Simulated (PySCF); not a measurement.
# One shape, several levels: C3H9OP (trimethylphosphine oxide)

We compute a comparison of 6 runs (HF/STO-3G, HF/def2-SVP, B3LYP/6-31G*, CAM-B3LYP/def2-SVP, r2SCAN/6-31G**, wB97X/6-311G**) of C3H9OP (trimethylphosphine oxide). Input form: a Python script.

The calculation is run with PySCF 2.14.0.

### 1 The system as given

C3H9OP: 14 atoms, total charge 0, spin state singlet. SMILES: `CP(C)(C)=O`. Geometry: relaxed at PBE0-D4/def2-TZVP.

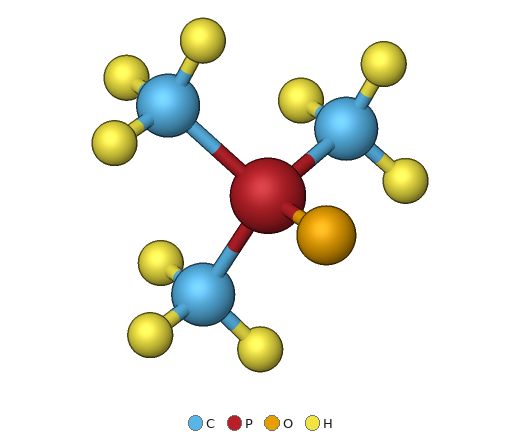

Viewed from a chosen angle; carbon blue, phosphorus red, oxygen amber, hydrogen yellow.

### 2 Energy and gradient at HF/STO-3G (run 1)

run.py reads:

```python
# CP(C)(C)=O
import pyscf.grad
from pyscf import gto, scf

mol = gto.M(
    atom='''
C       -1.560160       0.537920       0.164450
P        0.175730       0.472190      -0.335040
C        1.094970       0.292190       1.210830
C        0.356760      -1.121410      -1.168590
O        0.605440       1.626720      -1.154260
H       -1.726110       1.450430       0.739760
H       -1.846910      -0.326980       0.765910
H       -2.182300       0.578660      -0.731360
H        0.971390       1.201840       1.801140
H        2.154810       0.175080       0.978000
H        0.754660      -0.566620       1.792780
H        0.032960      -1.952660      -0.539130
H        1.404970      -1.259100      -1.439700
H       -0.236200      -1.108280      -2.084780
''',
    basis='sto-3g',
    verbose=4,
    charge=0,
    max_memory=1860,
    spin=0,
)

mf = scf.RHF(mol)
mf.conv_tol = 1e-10
mf.kernel()
if not mf.converged:
    mf = mf.newton().run(mf.mo_coeff, mf.mo_occ)

e_tot = mf.e_tot
print('E = %.10f Eh' % e_tot)
grad = mf.Gradients().kernel()
mf.analyze()
```

On the command line:

```
$ OMP_NUM_THREADS=1 python run.py
```

What it wrote:

```text
PySCF version 2.14.0

[... 81 lines left out ...]
Nuclear Repulsion Energy =             261.342532136422165
[... 7 lines left out ...]
MO #2   energy= -19.9765782694682  occ= 2
[... 5 lines left out ...]
MO #8   energy= -5.24254281919711  occ= 2
[... 5 lines left out ...]
MO #14  energy= -0.679867989879749 occ= 2
[... 5 lines left out ...]
MO #20  energy= -0.52416055005613  occ= 2
[... 5 lines left out ...]
MO #26  energy= 0.483360990834287  occ= 0
[... 5 lines left out ...]
MO #32  energy= 0.702476925265063  occ= 0
[... 5 lines left out ...]
MO #38  energy= 0.810421594337205  occ= 0
[... 55 lines left out ...]
Dipole moment(X, Y, Z, Debye): -1.09182, -2.93343,  2.08151
```

It took 5.7 s on 1 thread of Intel Xeon at 2.50GHz (Skylake/Cascade Lake), shared host; peak memory 0.12 GiB.

### 3 Energy and forces at HF/def2-SVP (run 2)

job.py reads:

```python
import pyscf.grad
from pyscf import gto, scf

mol = gto.M(
    atom='''
C     -1.560160     0.537920     0.164450
P      0.175730     0.472190    -0.335040
C      1.094970     0.292190     1.210830
C      0.356760    -1.121410    -1.168590
O      0.605440     1.626720    -1.154260
H     -1.726110     1.450430     0.739760
H     -1.846910    -0.326980     0.765910
H     -2.182300     0.578660    -0.731360
H      0.971390     1.201840     1.801140
H      2.154810     0.175080     0.978000
H      0.754660    -0.566620     1.792780
H      0.032960    -1.952660    -0.539130
H      1.404970    -1.259100    -1.439700
H     -0.236200    -1.108280    -2.084780
''',
    basis='def2-svp',
    spin=0,
    verbose=3,
    max_memory=1860,
)

hf = scf.RHF(mol)
hf.conv_tol = 1e-10
hf.kernel()
if not hf.converged:
    hf = hf.newton().run(hf.mo_coeff, hf.mo_occ)

etot = hf.e_tot
print('E = %.10f Eh' % etot)
grad = hf.Gradients().kernel()
dip = hf.dip_moment()
pop, q = hf.mulliken_pop()
```

On the command line:

```
$ OMP_NUM_THREADS=1 python job.py
```

What it wrote:

```text
converged SCF energy = -534.223084028418
[... 9 lines left out ...]
Dipole moment(X, Y, Z, Debye): -1.35095, -3.62967,  2.57554
[... 134 lines left out ...]
charge of   13H =      0.08023
```

Wall time 39 s (1 thread of Intel Xeon at 2.50GHz (Skylake/Cascade Lake), shared host); peak memory 0.31 GiB.

Runs 3 to 4 aren't shown in full; the table further down has their settings and results.

### 4 Energy and gradient at r2SCAN/6-31G(d,p) (spherical functions) (run 5)

job.py reads:

```python
# CP(C)(C)=O
from pyscf import gto, dft

mol = gto.M(
    atom=[
    ('C', (-1.560160, 0.537920, 0.164450)),
    ('P', (0.175730, 0.472190, -0.335040)),
    ('C', (1.094970, 0.292190, 1.210830)),
    ('C', (0.356760, -1.121410, -1.168590)),
    ('O', (0.605440, 1.626720, -1.154260)),
    ('H', (-1.726110, 1.450430, 0.739760)),
    ('H', (-1.846910, -0.326980, 0.765910)),
    ('H', (-2.182300, 0.578660, -0.731360)),
    ('H', (0.971390, 1.201840, 1.801140)),
    ('H', (2.154810, 0.175080, 0.978000)),
    ('H', (0.754660, -0.566620, 1.792780)),
    ('H', (0.032960, -1.952660, -0.539130)),
    ('H', (1.404970, -1.259100, -1.439700)),
    ('H', (-0.236200, -1.108280, -2.084780)),
],
    basis='6-31g**',
    verbose=4,
    max_memory=1860,
)

ks = dft.RKS(mol)
ks.xc = 'r2scan'
ks.conv_tol = 1e-10
ks.grids.level = 5
ks.kernel()
if not ks.converged:
    ks = ks.newton().run(ks.mo_coeff, ks.mo_occ)

etot = ks.e_tot
print('E(%s) = %.9f' % ('R2SCAN', etot))
grad = ks.nuc_grad_method().kernel()
dip = ks.dip_moment()
pop, q = ks.mulliken_pop()
```

On the command line:

```
$ OMP_NUM_THREADS=1 python job.py
```

What it wrote:

```text
PySCF version 2.14.0

[... 87 lines left out ...]
converged SCF energy = -536.203344992575
[... 13 lines left out ...]
Dipole moment(X, Y, Z, Debye): -1.21239, -3.25745,  2.31144
[... 134 lines left out ...]
charge of   13H =      0.17134
```

Wall time 3.1 min (1 thread of Intel Xeon at 2.50GHz (Skylake/Cascade Lake), shared host); peak memory 1.3 GiB.

### 5 Energy and forces at wB97X/6-311G(d,p) (run 6)

input.py reads:

```python
from pyscf import gto, dft

mol = gto.M(
    atom='''
C     -2.948275     1.016521     0.310765
P      0.332082     0.892310    -0.633134
C      2.069193     0.552159     2.288137
C      0.674179    -2.119158    -2.208315
O      1.144116     3.074055    -2.181235
H     -3.261875     2.740915     1.397944
H     -3.490154    -0.617903     1.447360
H     -4.123949     1.093509    -1.382070
H      1.835661     2.271148     3.403661
H      4.072001     0.330853     1.848152
H      1.426101    -1.070757     3.387863
H      0.062285    -3.689993    -1.018808
H      2.655009    -2.379354    -2.720639
H     -0.446353    -2.094346    -3.939663
''',
    max_memory=1860,
    charge=0,
    basis='6-311g**',
    unit='bohr',
    verbose=3,
)

calc0 = dft.RKS(mol)
calc0.xc = 'wb97x'
calc0.conv_tol = 1e-10
calc0.grids.level = 5
calc0.kernel()
if not calc0.converged:
    calc0 = calc0.newton().run(calc0.mo_coeff, calc0.mo_occ)

energy = calc0.e_tot
print('E = %.10f Eh' % energy)
grad = calc0.nuc_grad_method().kernel()
calc0.analyze()
```

On the command line:

```
$ OMP_NUM_THREADS=1 python input.py
```

What it wrote:

```text
converged SCF energy = -536.362443535161
[... 17 lines left out ...]
MO #8   energy= -4.855720392053    occ= 2
[... 17 lines left out ...]
MO #26  energy= 0.100099631990566  occ= 0
[... 17 lines left out ...]
MO #44  energy= 0.454972252678858  occ= 0
[... 17 lines left out ...]
MO #62  energy= 0.789331737431776  occ= 0
[... 17 lines left out ...]
MO #80  energy= 1.54589543304041   occ= 0
[... 17 lines left out ...]
MO #98  energy= 1.92617093667912   occ= 0
[... 17 lines left out ...]
MO #116 energy= 2.5876970901559    occ= 0
[... 17 lines left out ...]
MO #134 energy= 3.69607323288608   occ= 0
[... 17 lines left out ...]
MO #152 energy= 163.143345258492   occ= 0
[... 15 lines left out ...]
Dipole moment(X, Y, Z, Debye): -1.33632, -3.59039,  2.54767
```

Run time: 5.5 min. Hardware: 1 thread of Intel Xeon at 2.50GHz (Skylake/Cascade Lake), shared host; peak memory 1.8 GiB.

### 6 Overview of the runs

| run | level | integration grid | energy (Eh) | dipole moment (D) | HOMO energy (eV) | LUMO energy (eV) | wall time |
| --- | --- | --- | --- | --- | --- | --- | --- |
| 1 | HF/STO-3G | – | -528.124558 | 3.76 | -6.06 | 13.15 | 5.7 s |
| 2 | HF/def2-SVP | – | -534.223084 | 4.65 | -11.00 | 4.04 | 39 s |
| 3 | B3LYP/6-31G* (spherical functions) | 5 | -536.345579 | 4.23 | -6.88 | 1.76 | 86 s |
| 4 | CAM-B3LYP/def2-SVP | 5 | -535.994571 | 4.12 | -8.54 | 2.11 | 3.4 min |
| 5 | r2SCAN/6-31G** (spherical functions) | 5 | -536.203345 | 4.17 | -6.03 | 1.56 | 3.1 min |
| 6 | wB97X/6-311G** | 5 | -536.362444 | 4.60 | -9.90 | 2.72 | 5.5 min |

### 7 Results

```
                       quantity          value
            run 6: total energy  -536.36244 Eh
           run 6: dipole moment         4.60 D
             run 6: HOMO energy       -9.90 eV
             run 6: LUMO energy        2.72 eV
           run 6: HOMO–LUMO gap       12.63 eV
run 6: largest force on an atom     0.796 eV/Å
```

What this shows: The dipole moment (its size) runs from 3.76 D (HF/STO-3G) to 4.65 D (HF/def2-SVP). The HOMO–LUMO gap runs from 7.59 eV (r2SCAN/6-31G**) to 19.21 eV (HF/STO-3G). The two ends differ in method and basis. Totals of different functionals can't be ranked against each other. In run 1 the basis is minimal, so the values are rough. All runs together took 14 min, the longest 5.5 min.
